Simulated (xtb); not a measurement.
Geometry relaxation, with input and output: S2F2 (part 1 of 3)

- system: S2F2 (Difluorodisulfane), SMILES FSSF
- method: GFN1-xTB (xtb 6.7.1)

The geometry comes from this level: GFN2-xTB.

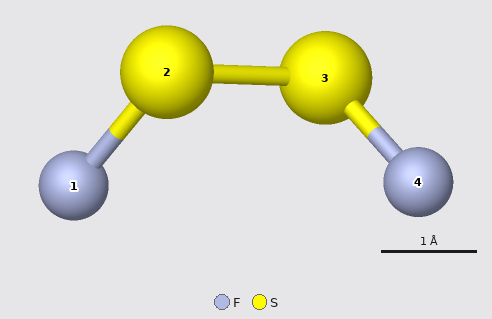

*The starting structure (ball-and-stick view, seen on its broad side; atoms are numbered from 1 in the order of the input).*

Bond lengths as drawn: F–S 1.69 Å and S–S 1.92 Å.

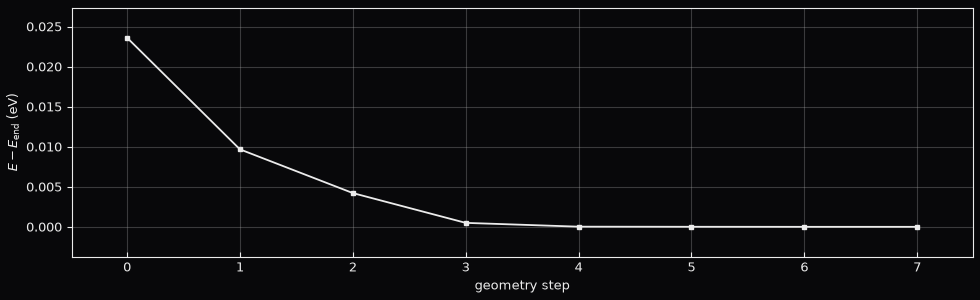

*Progress of the relaxation, step by step (steps are counted from 0).*

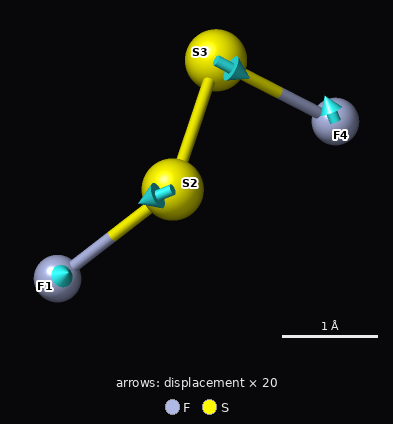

*The starting structure with the displacements as teal arrows, magnified 20 times (ball-and-stick view, seen at a tilt). The two geometries are laid on each other by the best rigid fit.*

Over 7 geometry steps the energy falls by 0.024 eV. The largest moves after the best rigid fit, 0.022 Å, are those of S2 and S3. By element the largest moves are S 0.022 Å, F 0.015 Å. Distances before and after: F1–S2 1.695 → 1.663 Å, S2–S3 1.921 → 1.928 Å. (Atoms are counted from 1 in the order of the input.)

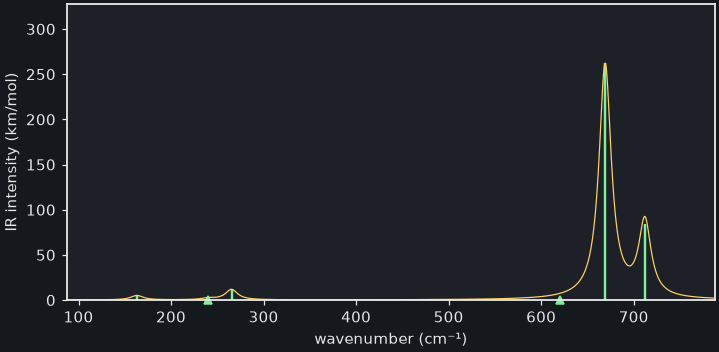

*Harmonic infrared spectrum, unscaled: sticks (degenerate modes added up, dark ones marked on the axis) with a Lorentzian envelope of 16 cm⁻¹ full width, scaled to the tallest stick.*

6 modes from 163 to 712 cm⁻¹, none imaginary. The strongest line is at 669 cm⁻¹ (262 km/mol). All modes, in cm⁻¹ (km/mol): 163 (5.0), 240 (1.8), 265 (11.7), 620 (0.0), 669 (262), 712 (85).

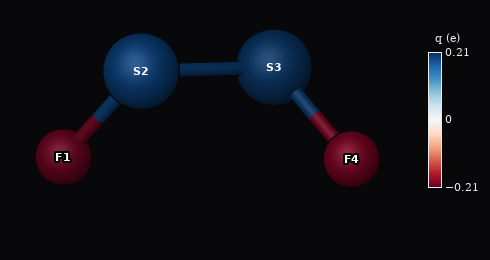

*Mulliken charges, as the colour of each atom (ball-and-stick view, seen on its broad side; atoms are numbered from 1 in the order of the input).*

By element: F −0.20 and S +0.20 e.

The input and output of the run follow.

## Input (start.xyz)
```
4

F     -1.807340    -0.221690    -0.627860
S     -0.459150     0.805490    -0.623660
S      1.055580    -0.303530    -0.217800
F      1.210900    -0.280260     1.469320
```

Launched with:
```bash
xtb start.xyz --ohess vtight --gfn 1 -P 1 > start.out
```

## Output
```
* xtb version 6.7.1
   ID    Z sym.   atoms
    1    9 F      1, 4
    2   16 S      2, 3

           -------------------------------------------------
          |                Calculation Setup                |
           -------------------------------------------------

          program call               : xtb start.xyz --ohess vtight --gfn 1 -P 1
          coordinate file            : start.xyz
          omp threads                :                     1

           -------------------------------------------------
          |                 G F N 1 - x T B                 |
           -------------------------------------------------

      * Hamiltonian:
        H0-scaling (s, p, d)           1.850000    2.250000    2.000000
        zeta-weighting                 0.000000
      * Dispersion:
        s8                             2.400000
        a1                             0.630000
        a2                             5.000000
        s9                             0.000000
      * Repulsion:
        kExp                           1.500000
        rExp                           1.000000
      * Coulomb:
        alpha                          2.000000
        third order                    atomic
        anisotropic                    false
      * Halogen bond correction:
        rad-scale                      1.300000
        damping                        0.440000

          ...................................................
          :                      SETUP                      :
          :.................................................:
          :  # basis functions                  28          :
          :  # atomic orbitals                  26          :
          :  # shells                           10          :
          :  # electrons                        26          :
          :  # halogen bonds                     0          :
          :  max. iterations                   250          :
          :  Hamiltonian                  GFN1-xTB          :
          :  restarted?                      false          :
          :  GBSA solvation                  false          :
          :  PC potential                    false          :
          :  electronic temp.          300.0000000     K    :
          :  accuracy                    1.0000000          :
          :  -> integral cutoff          0.2500000E+02      :
          :  -> integral neglect         0.1000000E-07      :
          :  -> SCF convergence          0.1000000E-05 Eh   :
          :  -> wf. convergence          0.2000000E-04 e    :
          :  Broyden damping             0.4000000          :
          :  net charge                          0          :
          :  unpaired electrons                  0          :
          ...................................................

 iter      E             dE          RMSdq      gap      omega  full diag
   1    -17.6234851 -0.176235E+02  0.363E+00    4.19       0.0  T
   2    -17.6342596 -0.107745E-01  0.124E+00    4.09       1.0  T
   3    -17.6351694 -0.909840E-03  0.122E+00    4.17       1.0  T
   4    -17.6373894 -0.221995E-02  0.424E-02    4.13       1.2  T
   5    -17.6374021 -0.127437E-04  0.128E-02    4.14       3.9  T
   6    -17.6374031 -0.101001E-05  0.294E-03    4.14      17.0  T
   7    -17.6374032 -0.231972E-07  0.184E-04    4.14     272.3  T
   8    -17.6374032 -0.231211E-09  0.166E-05    4.14    3019.0  T

   *** convergence criteria satisfied after 8 iterations ***

         #    Occupation            Energy/Eh            Energy/eV
      -------------------------------------------------------------
         1        2.0000           -0.9966344             -27.1198
       ...           ...                  ...                  ...
         7        2.0000           -0.6020239             -16.3819
         8        2.0000           -0.5754760             -15.6595
         9        2.0000           -0.5743410             -15.6286
        10        2.0000           -0.5634133             -15.3313
        11        2.0000           -0.5280785             -14.3697
        12        2.0000           -0.4906534             -13.3514
        13        2.0000           -0.4898345             -13.3291 (HOMO)
        14                         -0.3378056              -9.1922 (LUMO)
        15                         -0.3353969              -9.1266
        16                         -0.2983872              -8.1195
        17                         -0.1366183              -3.7176
        18                         -0.1358379              -3.6963
       ...                                ...                  ...
        26                          0.4374657              11.9040
      -------------------------------------------------------------
                  HL-Gap            0.1520289 Eh            4.1369 eV
             Fermi-level           -0.4138200 Eh          -11.2606 eV

 SCC (total)                   0 d,  0 h,  0 min,  0.004 sec
 SCC setup                      ...        0 min,  0.000 sec (  1.563%)
 Dispersion                     ...        0 min,  0.000 sec (  0.617%)
 classical contributions        ...        0 min,  0.000 sec (  0.287%)
 integral evaluation            ...        0 min,  0.001 sec ( 27.342%)
 iterations                     ...        0 min,  0.001 sec ( 31.630%)
 molecular gradient             ...        0 min,  0.001 sec ( 35.597%)
 printout                       ...        0 min,  0.000 sec (  2.746%)

         :::::::::::::::::::::::::::::::::::::::::::::::::::::
         ::                     SUMMARY                     ::
         :::::::::::::::::::::::::::::::::::::::::::::::::::::
         :: total energy             -17.619765865191 Eh    ::
         :: gradient norm              0.026604397339 Eh/a0 ::
         :: HOMO-LUMO gap              4.136917468209 eV    ::
         ::.................................................::
         :: SCC energy               -17.637403171068 Eh    ::
         :: -> electrostatic           0.028722457479 Eh    ::
         :: repulsion energy           0.018699357086 Eh    ::
         :: dispersion energy         -0.001062051209 Eh    ::
         :: halogen bond corr.         0.000000000000 Eh    ::
         :: add. restraining           0.000000000000 Eh    ::
         :: total charge              -0.000000000000 e     ::
         :::::::::::::::::::::::::::::::::::::::::::::::::::::

      -----------------------------------------------------------
     |                   =====================                   |
     |                        A N C O P T                        |
     |                   =====================                   |
     |               Approximate Normal Coordinate               |
     |                Rational Function Optimizer                |
      -----------------------------------------------------------
      -----------------------------------------------------------
     |                   =====================                   |
     |                        A N C O P T                        |
     |                   =====================                   |
     |               Approximate Normal Coordinate               |
     |                Rational Function Optimizer                |
      -----------------------------------------------------------

          ...................................................
          :                      SETUP                      :
          :.................................................:
          :   optimization level         verytight          :
          :   max. optcycles                   200          :
          :   ANC micro-cycles                  20          :
          :   degrees of freedom                 6          :
          :.................................................:
          :   RF solver                   davidson          :
          :   write xtbopt.log                true          :
          :   linear?                        false          :
          :   energy convergence         0.1000000E-06 Eh   :
          :   grad. convergence          0.2000000E-03 Eh/α :
          :   maxmium RF displ.          1.0000000          :
          :   Hlow (freq-cutoff)         0.1000000E-01      :
          :   Hmax (freq-cutoff)         5.0000000          :
          :   S6 in model hess.         20.0000000          :
          ...................................................

generating ANC from exact Hessian ...
Using Lindh-Hessian (1995)
 Shifting diagonal of input Hessian by    5.7427749259121820E-003
 Lowest  eigenvalues of input Hessian
    0.000000    0.000000    0.000000    0.000000    0.000000    0.000000
    0.010000    0.035081    0.048386    0.499016    1.162760    1.194294
 Highest eigenvalues
    0.010000    0.035081    0.048386    0.499016    1.162760    1.194294

........................................................................
.............................. CYCLE    1 ..............................
........................................................................

 iter      E             dE          RMSdq      gap      omega  full diag
   1    -17.6374032 -0.176374E+02  0.591E-07    4.14       0.0  T
   2    -17.6374032 -0.248690E-13  0.205E-07    4.14  100000.0  T
   3    -17.6374032  0.177636E-13  0.203E-07    4.14  100000.0  T
     SCC iter.                  ...        0 min,  0.001 sec
     gradient                   ...        0 min,  0.001 sec
 * total energy  :   -17.6197659 Eh     change       -0.1882938E-11 Eh
   gradient norm :     0.0266040 Eh/α   predicted     0.0000000E+00 (-100.00%)
   displ. norm   :     0.0697841 α      lambda       -0.7548913E-03
   maximum displ.:     0.0657003 α      in ANC's #2, #6, #4, ...

........................................................................
.............................. CYCLE    2 ..............................
........................................................................

 iter      E             dE          RMSdq      gap      omega  full diag
   1    -17.6378000 -0.176378E+02  0.956E-02    4.15       0.0  T
   2    -17.6378735 -0.735461E-04  0.818E-02    4.16       1.0  T
   3    -17.6378971 -0.235740E-04  0.328E-02    4.16       1.5  T
   4    -17.6378961  0.105108E-05  0.158E-02    4.16       3.2  T
   5    -17.6378980 -0.191736E-05  0.239E-04    4.16     208.8  T
   6    -17.6378980 -0.414300E-09  0.303E-05    4.16    1651.0  T
   7    -17.6378980  0.817124E-13  0.673E-06    4.16    7430.3  T
     SCC iter.                  ...        0 min,  0.001 sec
     gradient                   ...        0 min,  0.001 sec
 * total energy  :   -17.6202778 Eh     change       -0.5119522E-03 Eh
   gradient norm :     0.0165168 Eh/α   predicted    -0.3792839E-03 ( -25.91%)
   displ. norm   :     0.1350291 α      lambda       -0.8313189E-03
   maximum displ.:     0.1274679 α      in ANC's #1, #6, #4, ...

........................................................................
.............................. CYCLE    3 ..............................
........................................................................

 iter      E             dE          RMSdq      gap      omega  full diag
   1    -17.6387104 -0.176387E+02  0.130E-01    4.17       0.0  T
   2    -17.6388427 -0.132259E-03  0.109E-01    4.19       1.0  T
   3    -17.6388772 -0.345293E-04  0.497E-02    4.18       1.0  T
   4    -17.6388776 -0.389772E-06  0.107E-02    4.18       4.7  T
   5    -17.6388785 -0.906781E-06  0.479E-04    4.18     104.5  T
   6    -17.6388785 -0.167395E-08  0.367E-05    4.18    1362.3  T
   7    -17.6388785 -0.339995E-11  0.156E-05    4.18    3197.5  T
     SCC iter.                  ...        0 min,  0.001 sec
     gradient                   ...        0 min,  0.001 sec
 * total energy  :   -17.6204783 Eh     change       -0.2004341E-03 Eh
   gradient norm :     0.0037217 Eh/α   predicted    -0.4232371E-03 ( 111.16%)
   displ. norm   :     0.1362603 α      lambda       -0.3457804E-03
   maximum displ.:     0.1344815 α      in ANC's #1, #2, #3, ...

........................................................................
.............................. CYCLE    4 ..............................
........................................................................

 iter      E             dE          RMSdq      gap      omega  full diag
   1    -17.6389707 -0.176390E+02  0.251E-02    4.28       0.0  T
   2    -17.6389727 -0.201490E-05  0.124E-02    4.28       4.0  T
   3    -17.6389732 -0.556338E-06  0.708E-03    4.28       7.1  T
   4    -17.6389731  0.152641E-06  0.630E-03    4.28       7.9  T
   5    -17.6389733 -0.259073E-06  0.319E-05    4.28    1567.3  T
   6    -17.6389733 -0.327560E-11  0.180E-05    4.28    2784.0  T
     SCC iter.                  ...        0 min,  0.001 sec
     gradient                   ...        0 min,  0.001 sec
 * total energy  :   -17.6206150 Eh     change       -0.1367288E-03 Eh
   gradient norm :     0.0032282 Eh/α   predicted    -0.1760996E-03 (  28.79%)
   displ. norm   :     0.0210995 α      lambda       -0.3894411E-04
   maximum displ.:     0.0190293 α      in ANC's #1, #6, #4, ...

........................................................................
.............................. CYCLE    5 ..............................
........................................................................

 iter      E             dE          RMSdq      gap      omega  full diag
   1    -17.6386190 -0.176386E+02  0.248E-02    4.26       0.0  T
   2    -17.6386231 -0.414978E-05  0.207E-02    4.26       2.4  T
   3    -17.6386242 -0.109449E-05  0.101E-02    4.26       4.9  T
   4    -17.6386240  0.156007E-06  0.493E-03    4.26      10.1  T
   5    -17.6386242 -0.190295E-06  0.255E-05    4.26    1959.1  T
   6    -17.6386242 -0.522959E-11  0.801E-06    4.26    6241.8  T
     SCC iter.                  ...        0 min,  0.001 sec
     gradient                   ...        0 min,  0.001 sec
 * total energy  :   -17.6206324 Eh     change       -0.1742068E-04 Eh
   gradient norm :     0.0007364 Eh/α   predicted    -0.1948032E-04 (  11.82%)
   displ. norm   :     0.0051723 α      lambda       -0.1479541E-05
   maximum displ.:     0.0041676 α      in ANC's #1, #6, #2, ...

........................................................................
.............................. CYCLE    6 ..............................
........................................................................
```

The xtb run behind this (4 atoms in its input) needed 0.15 s of wall time on one thread of Intel Xeon Platinum 8375C (Ice Lake). The host was shared with other jobs.
